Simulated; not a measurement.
# Amorphous C: valence band and core levels, part 6 of 7

Wanted: XPS lines and valence band of amorphous C, from a random start taken through short hot and cool dynamics.

DFT, PBE, plane-wave PAW, scalar-relativistic; PAW set soft_1.

So far. Step 5 (Dynamics at 300 K): Beyond half the shortest lattice vector, 3.1 Å, g(r) counts periodic images.

## Step 7: Valence states

First the ground state, then the DOS by atom and shell, which the cross sections turn into spectra.

Input file input.yaml:

```yaml
crystal:
  lattice:
    - [6.1281413518, 0.0, 0.0]
    - [0.0, 6.1281413518, 0.0]
    - [0.0, 0.0, 6.1281413518]
  atoms:
    - { symbol: C, position: [0.6540054161, 1.2657908032, 0.0515991651] }
    - { symbol: C, position: [1.3403759679, 0.7744136638, 0.0382566302] }
    - { symbol: C, position: [0.338158499, 1.1270701941, 0.4243600716] }
    - { symbol: C, position: [0.7002189858, 1.0871945882, -0.0661445477] }
    - { symbol: C, position: [0.9273514006, 0.7810840997, 0.068105205] }
    - { symbol: C, position: [0.4140864561, 0.4635631234, 0.6179152463] }
    - { symbol: C, position: [0.5582997493, 0.8451079807, 0.5818324607] }
    - { symbol: C, position: [0.5706108532, 0.6132754474, 0.6567044875] }
    - { symbol: C, position: [0.7339292932, 0.2975464511, 0.5452379299] }
    - { symbol: C, position: [1.0026156454, 1.0127220298, 0.6783767278] }
    - { symbol: C, position: [0.3325316185, 0.9564101911, -0.0906410344] }
    - { symbol: C, position: [0.3507176245, 0.9035220636, 0.4464494163] }
    - { symbol: C, position: [0.7771880592, 0.4871667781, 0.6514528216] }
    - { symbol: C, position: [0.7655062973, 0.8279492068, 0.4303433682] }
    - { symbol: C, position: [1.1580097839, 1.3001970829, 0.3642648577] }
    - { symbol: C, position: [0.4994358408, 0.2321985332, 0.5804662603] }
    - { symbol: C, position: [1.1023618228, 1.3251359775, -0.0788296173] }
    - { symbol: C, position: [1.0196231866, 0.4260063723, 0.6982086212] }
    - { symbol: C, position: [0.5418930279, 0.6677942325, 0.1107671163] }
    - { symbol: C, position: [1.1347648645, 0.6779938362, 0.1488839731] }
    - { symbol: C, position: [1.1297641074, 1.0806229286, -0.122352557] }
    - { symbol: C, position: [0.5282248828, 1.0312952831, -0.2347913352] }
    - { symbol: C, position: [0.9082653834, 0.9654053357, -0.0833956864] }
    - { symbol: C, position: [0.9573873643, 1.2209874282, 0.5585720093] }
    - { symbol: C, position: [0.7408979598, 0.770675531, 0.2071582465] }
    - { symbol: C, position: [0.9763504138, 0.8428554122, -0.4874837365] }
    - { symbol: C, position: [0.5739556817, 0.449946662, 0.1001581185] }
    - { symbol: C, position: [1.1683624369, 0.735163789, 0.4086973927] }
    - { symbol: C, position: [1.1266859623, 0.4152972441, 0.1281281559] }
    - { symbol: C, position: [1.1983422174, 0.5023022827, 0.5250434013] }
kpoints:
  mp_grid: { grid: [2, 2, 2] }
scf:
  occupations: { method: fermi_dirac, width: 0.03 }
  n_extra_bands: 23
hamiltonian:
  xc: pbe
  pseudopotentials: { kind: paw, paw: { folder: soft_1 } }
output:
  forces: true
  stress: true
  dos:
    projected:
      site_lists:
        C: [0, 1, 2, 3, 4, 5, 6, 7, 8, 9, 10, 11, 12, 13, 14, 15, 16, 17, 18, 19, 20, 21, 22, 23, 24, 25, 26, 27, 28, 29]
    de: 0.05
    e_range: [-30, 12]
    method: { smearing: { sigma: 0.15, scheme: gaussian } }
  write_density: true
  write_potential: true
  elf: true
  volumetric_format: npy
```

Run with:

```bash
$ dft run input.yaml --threads 8 --pin off --max-ram 23552MiB --backend cpu --events-out ev --progress --plain --runs-dir out
```

Numbers of over 12 decimals in the logs are rounded to 6 here.

The log of the run:

```text
[...]
Crystal: 30 atoms, lattice volume = 230.137 Å³
Basis set: ecut = 420 eV, 4457 PW (Γ), exchange–correlation on 90×90×90 points (8 copies of the dense FFT grid, shifted against one another)
Bands: 83, of which v1, the nominal top of the filled ones, is band 60 counted from 1 (59 counted from 0)
Symmetry: 1 space group operations
[...]
k-points: 8
[...]
SCF iter   1: F=—  HF=-7515.522967 eV  |F-HF|=—  |Δ(HF+E_count)|=         —  Δρ=1.25e-1  dr2=3.16e1  ethr=3.10e-3  ⟨swp⟩=6.1  Hψ=2781  notcnv=0  defer=74
[...]
SCF iter   9: F=-7503.246133 eV  HF=-7503.246133 eV  |F-HF|=6.91e-9  |Δ(HF+E_count)|=   1.05e-7  Δρ=1.65e-6  dr2=7.44e-9  ethr=8.33e-11  ⟨swp⟩=21.0  Hψ=5674  notcnv=0
SCF 1 converged in 9 iterations: F = -7503.246133 eV  dr2 = 7.44e-9
[...]
SCF converged after 9 iterations
Free energy (F): -7503.246133 eV
[...]
Internal energy: -7503.244363 eV  (E = F + TS)
E sigma→0 (E₀):  -7503.245248 eV
Entropy (-TS):   -0.001770 eV (-0.059 meV/atom)
Fermi energy:    9.027974 eV
[...]
--- Forces (eV/Å), atoms counted from 1 ---
  atom   1  C      0.03496724     0.02106654    -0.02481756
  atom   2  C      0.01459104    -0.01080206     0.01069304
  atom   3  C     -0.00410526     0.02892778    -0.00807615
  atom   4  C     -0.00229521    -0.00341389     0.02317325
  atom   5  C      0.00449918    -0.01346586     0.00210745
  atom   6  C     -0.00614429    -0.00793120    -0.00050683
  atom   7  C      0.01057448    -0.00509053    -0.00662670
  atom   8  C      0.00285836    -0.00071341     0.00446662
  atom   9  C     -0.01013560     0.01522120    -0.00378409
  atom  10  C     -0.01736458    -0.01696638     0.01301630
  atom  11  C     -0.00555440     0.00777095    -0.00291408
  atom  12  C     -0.00134312    -0.03244866     0.00355473
  atom  13  C     -0.00096918    -0.00339042     0.00034675
  atom  14  C     -0.00690969     0.00194943     0.00977737
  atom  15  C     -0.00863870    -0.01206186     0.04137100
  atom  16  C     -0.00367518     0.00135209     0.01293322
  atom  17  C      0.00239156    -0.00334981     0.00264249
  atom  18  C     -0.00609587    -0.00364081     0.01297132
  atom  19  C      0.00872745    -0.01728365     0.00693832
  atom  20  C     -0.00608206    -0.01337733    -0.00464898
  atom  21  C      0.00024876     0.00662874    -0.00455318
  atom  22  C     -0.00198496     0.00752912    -0.01309069
  atom  23  C     -0.00003954     0.01120204    -0.01801589
  atom  24  C      0.03937562     0.00765574    -0.03154094
  atom  25  C     -0.00258078     0.00247763    -0.00739083
  atom  26  C      0.01534292     0.00481677    -0.00354860
  atom  27  C     -0.04228387     0.00750732     0.00046677
  atom  28  C     -0.00624345    -0.00123180     0.02279987
  atom  29  C     -0.00290208     0.01327811    -0.02668669
  atom  30  C      0.00177475     0.00778764    -0.01106111
  max |Σ_I F_I| component: 3.80e-6 eV/Å
--- Stress (GPa, compression-positive) ---
        7.037753       0.869739      -0.210691
        0.869740      -7.113517       4.874402
       -0.210694       4.874404      -7.792606
  P = ⅓ Tr σ = -2.6228 GPa (-26.228 kbar)
--- Band table (eV; the first three rows and the last of 8) ---
  k-point 0: bands = [... 56 lower, 6.9634, 7.2438, 7.9614, 8.2627, 9.5382, 10.0475, 10.8860, 11.0838, ... 19 higher]
  k-point 1: bands = [... 56 lower, 6.9351, 7.2887, 8.0003, 8.8965, 9.5810, 9.9436, 10.6750, 10.9802, ... 19 higher]
  k-point 2: bands = [... 56 lower, 7.5409, 7.7924, 8.0289, 8.3612, 9.3551, 9.7550, 10.1382, 10.7582, ... 19 higher]
  k-point 7: bands = [... 56 lower, 7.3795, 7.6070, 7.9937, 8.8506, 9.1770, 9.7071, 10.5181, 10.8144, ... 19 higher]
```

Wall time 2 s (8 threads of Arm Neoverse V2, shared host); peak memory 1 GiB; 15 s of CPU time.

A gap read on the k-mesh alone can miss the band edges.

This step gave:

```
pressure                                       : -2.623 GPa
gap on the k-mesh                              : 0.2595 eV
zero of energy                                 : valence-band maximum
share of occupied states in no projected shell : 0.0043 of the occupied states in the window
```

The DOS has structure finer than the step of the table below, so its rows give means over 1 eV, whole bins alone (the curve runs from -22.4 to 7.51 eV). Peaks (eV: height): total -8.7: 9.87, -7.5: 10.2, -5.3: 11.7, -4.5: 10.6, -4.0: 9.83, -2.3: 9.26, 6.8: 10.6; C 2p -8.7: 8.69, -7.5: 8.99, -5.3: 10.9, -4.5: 10.0, -4.0: 9.34, -3.2: 8.42, -2.3: 8.86; C 2s -18.8: 3.53, -16.6: 4.79, -16.2: 2.71, -15.3: 3.45, -13.9: 2.82, -13.0: 2.90, 7.2: 2.75.

Table of DOS by E, zero at the valence-band maximum; means over each step; values in states/eV/cell:

```csv
E (eV),total,C 2p,C 2s
-21,0.152,0.0146,0.135
-20,2.12,0.527,1.57
-19,3.12,0.866,2.22
-18,3.68,1.19,2.46
-17,4.92,1.77,3.10
-16,4.37,1.75,2.58
-15,4.77,2.08,2.64
-14,4.31,2.20,2.07
-13,5.79,3.26,2.48
-12,4.24,2.74,1.46
-11,5.53,3.89,1.59
-10,5.75,4.62,1.08
-9,7.79,6.69,1.04
-8,7.54,6.63,0.861
-7,8.43,7.62,0.767
-6,9.82,9.08,0.698
-5,9.30,8.73,0.541
-4,8.38,7.96,0.389
-3,6.71,6.38,0.309
-2,7.56,7.21,0.306
-1,4.30,4.09,0.178
0,2.44,2.28,0.125
1,3.64,3.30,0.256
2,4.86,4.33,0.368
3,5.13,4.49,0.419
4,5.04,4.22,0.562
5,5.56,3.95,1.06
6,6.62,4.38,1.49
7,8.82,5.14,2.41
```

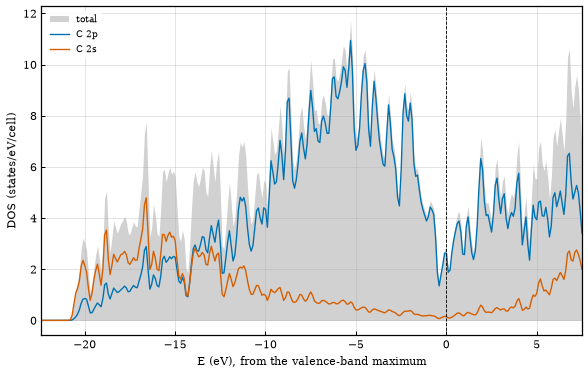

DOS, plotted against E.

This run's widths, added to any smearing of the DOS itself: Gaussian 0.1 eV, Lorentzian 0.2 eV plus 0.05 an eV of depth. Table of intensity by binding energy, zero at the valence-band maximum; values in % of the maximum within 13 eV:

| binding energy (eV) | 21.2 eV | 60 eV | 1486.7 eV | 8047.8 eV |
| --- | --- | --- | --- | --- |
| 0.0 | 23.1 | 22.9 | 7.30 | 6.27 |
| 2.5 | 72.0 | 69.8 | 18.0 | 14.7 |
| 5.0 | 89.8 | 89.1 | 30.1 | 26.2 |
| 7.5 | 81.9 | 86.1 | 45.0 | 41.7 |
| 10.0 | 49.3 | 61.5 | 54.3 | 52.7 |
| 12.5 | - | 56.1 | 86.6 | 86.4 |
| 15.0 | - | 53.9 | 109 | 110 |
| 17.5 | - | 45.9 | 106 | 107 |
| 20.0 | - | 23.8 | 59.5 | 60.1 |

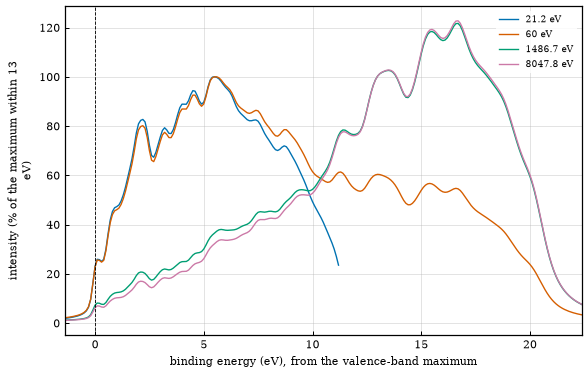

Intensity, plotted against binding energy.

Maxima picked by a test of local sharpness, so broad peaks and shoulders can be missing; peaks within 0.45 eV of a curve's cut are left out. Valence peaks, by row:

| photon energy (eV) | binding energy (eV) | height (% of the maximum within 13 eV) | main shell | its share (%) |
| --- | --- | --- | --- | --- |
| 21.2 | 8.719 | 71.98 | C 2p | 96.24 |
| 21.2 | 7.369 | 82.51 | C 2p | 97.03 |
| 21.2 | 5.469 | 100 | C 2p | 98.05 |
| 21.2 | 4.519 | 94.56 | C 2p | 98.5 |
| 21.2 | 3.169 | 79.3 | C 2p | 98.61 |
| 21.2 | 2.219 | 82.68 | C 2p | 98.79 |
| 21.2 | 0.1185 | 26.12 | C 2p | 98.44 |
| 60 | 16.62 | 54.71 | C 2s | 68.28 |
| 60 | 15.37 | 56.7 | C 2s | 63.75 |
| 60 | 13.02 | 60.39 | C 2s | 50.61 |
| 60 | 11.27 | 61.39 | C 2p | 62.14 |
| 60 | 8.719 | 78.65 | C 2p | 82.42 |
| 60 | 7.419 | 86.43 | C 2p | 85.76 |
| 60 | 5.569 | 100 | C 2p | 90.26 |
| 60 | 4.519 | 92.79 | C 2p | 92.52 |
| 60 | 3.169 | 77.45 | C 2p | 93.04 |
| 60 | 2.169 | 80.15 | C 2p | 93.83 |
| 60 | 0.1185 | 25.83 | C 2p | 91.96 |
| 1487 | 16.67 | 121.8 | C 2s | 99.11 |
| 1487 | 15.47 | 118.4 | C 2s | 98.92 |
| 1487 | 13.52 | 102.6 | C 2s | 98.32 |
| 1487 | 11.42 | 78.47 | C 2s | 97.03 |
| 1487 | 9.469 | 54.15 | C 2s | 93.63 |
| 1487 | 2.119 | 20.75 | C 2s | 77.23 |
| 1487 | 0.1185 | 8.202 | C 2s | 81.76 |
| 8048 | 16.67 | 122.8 | C 2s | 99.87 |
| 8048 | 15.47 | 119.3 | C 2s | 99.84 |
| 8048 | 13.52 | 102.8 | C 2s | 99.74 |
| 8048 | 11.42 | 77.73 | C 2s | 99.54 |
| 8048 | 2.119 | 17.01 | C 2s | 95.77 |
| 8048 | 0.1185 | 7.043 | C 2s | 96.76 |

The intensity has structure finer than the step of the table below, so its rows give means over 2 eV, whole bins alone (the curve runs from -22.4 to 1.41 eV). Peaks (eV: height): C K -5.5: 100.0, -2.2: 84.0; C K, E along x -5.5: 100; C K, E along y -5.4: 99.2; C K, E along z -4.5: 104, -2.1: 115.

Shapes are the site's partial DOS without matrix elements, which overweights lines from ligand s bands. The intensity by emission energy less the core level's binding energy, zero at the valence-band maximum; means over each step; values in % of the unpolarised maximum:

```csv
emission energy less the core level's binding energy (eV),C K,"C K, E along x","C K, E along y","C K, E along z"
-20,5.71,6.02,6.05,5.05
-18,13.0,14.8,13.5,10.7
-16,20.2,22.1,22.9,15.6
-14,25.9,25.9,31.0,20.7
-12,35.6,37.2,40.4,29.2
-10,51.4,53.9,56.8,43.7
-8,74.5,75.8,78.9,68.7
-6,92.3,91.4,91.5,94.0
-4,85.4,83.7,82.7,89.8
-2,68.1,66.9,50.4,86.9
0,19.6,13.8,18.9,26.3
```

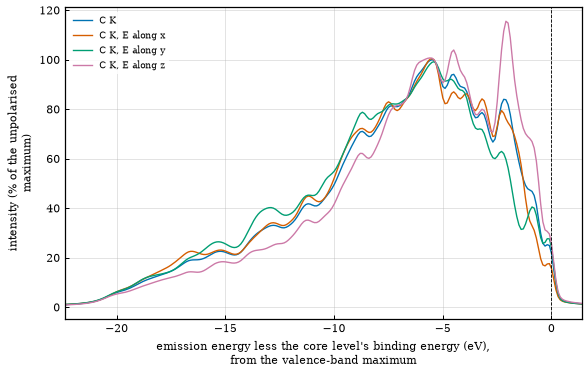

Intensity, plotted against emission energy less the core level's binding energy.

Table of broadened DOS, unweighted empty DOS by E, zero at the valence-band maximum; read off at these points:

| E (eV) | broadened DOS, unweighted empty DOS (states/eV/cell) |
| --- | --- |
| -0.5 | 0.00567 |
| 0.0 | 0.756 |
| 0.5 | 3.36 |
| 1.0 | 3.57 |
| 1.5 | 3.68 |
| 2.0 | 5.50 |
| 2.5 | 4.80 |
| 3.0 | 5.32 |
| 3.5 | 4.87 |
| 4.0 | 5.39 |
| 4.5 | 4.34 |
| 5.0 | 5.86 |
| 5.5 | 5.94 |
| 6.0 | 6.78 |
| 6.5 | 7.96 |

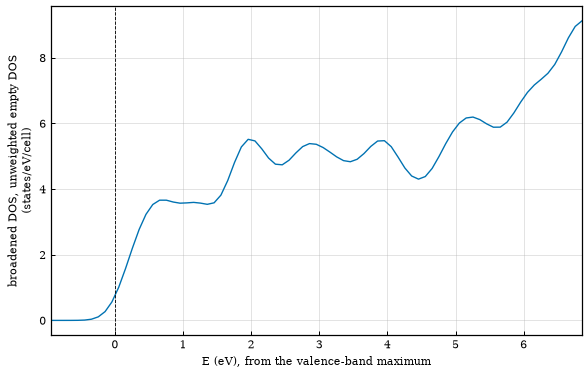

Broadened DOS, unweighted empty DOS, plotted against E.

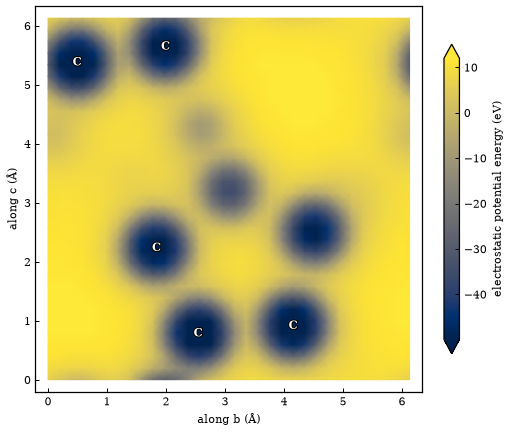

Electrostatic potential energy in the bc plane at fractional x = 0.127, with atoms of C within 0.2 Å of it. With pseudopotentials it is smooth inside the atoms' cores, unlike the true potential.

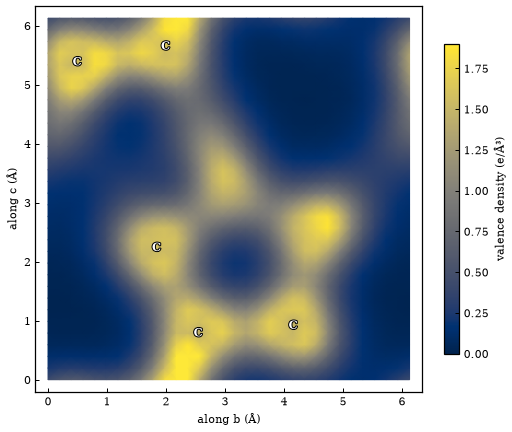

Valence density in the bc plane at fractional x = 0.127, with atoms of C within 0.2 Å of it. It is the smooth field of the valence electrons, not physical close to the nuclei.

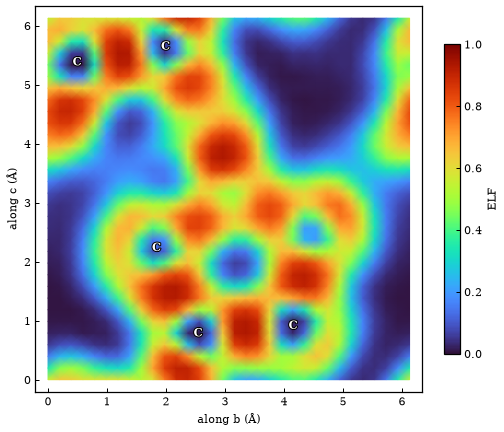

ELF in the bc plane at fractional x = 0.127, with atoms of C within 0.2 Å of it. It is the smooth field of the valence electrons, not physical close to the nuclei.

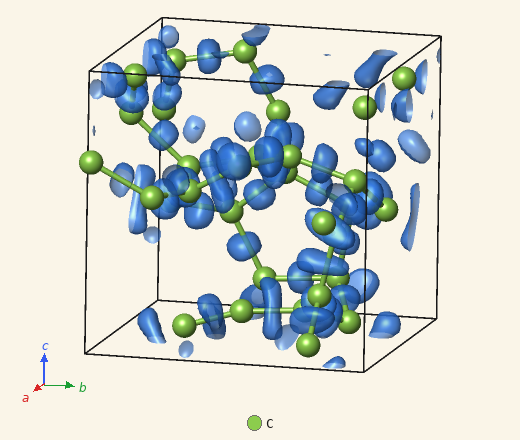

Surface of ELF = 0.85. Bonds to atoms that aren't drawn are left out.

Recipe: projected DOS times atomic cross section and asymmetry factor (linear light, 10° from the polarisation), occupied states only, Fermi edge at 300 K, a Lorentzian width of 0.2 eV growing by 0.05 eV per eV of binding energy, and a resolution of 0.1 eV. Curves are cut 10 eV under the photon energy, above any shell that the free atom's threshold puts out of reach, or at the lower edge of the window: 11.2 eV at 21.2 eV, 22.4 eV at 60 eV, 22.4 eV at 1486.7 eV and 22.4 eV at 8047.8 eV. Matrix elements of the solid and inelastic losses aren't modelled, nor non-dipole terms, which matter above 3 keV.

Share of each shell in the spectrum's area (%), by photon energy:

```
shell  21.2 eV  60 eV  1486.7 eV  8047.8 eV
 C 2s      2.6   30.2       95.7       99.3
 C 2p     97.4   69.8        4.3        0.7
```

Cross sections used, in Mb an electron:

| shell | 21.2 eV | 60 eV | 1486.7 eV | 8047.8 eV |
| --- | --- | --- | --- | --- |
| C 2s | 0.58 | 0.38 | 3.1e-4 | 2.0e-6 |
| C 2p | 2.7 | 0.33 | 9.8e-6 | 1.2e-8 |

The largest force component on a free atom is 0.042 eV/Å, a little over the usual target of 0.03 eV/Å.

(Part 6 of 7 ends here.)

[Logs are printed without paths, hosts, clocks, repeated set-up lines and the standing remarks that a program may print on its own settings, such as how far it seeks lower states.]

[Hosts, paths, dates, database ids (printed as entryN), source tags and the programs' standing remarks are cut or masked in the printed files.]

[Maps of the electrostatic potential energy from the program leave out the sawtooth potential of an applied field or a dipole correction, so their vacuum need not be flat; work functions include it.]
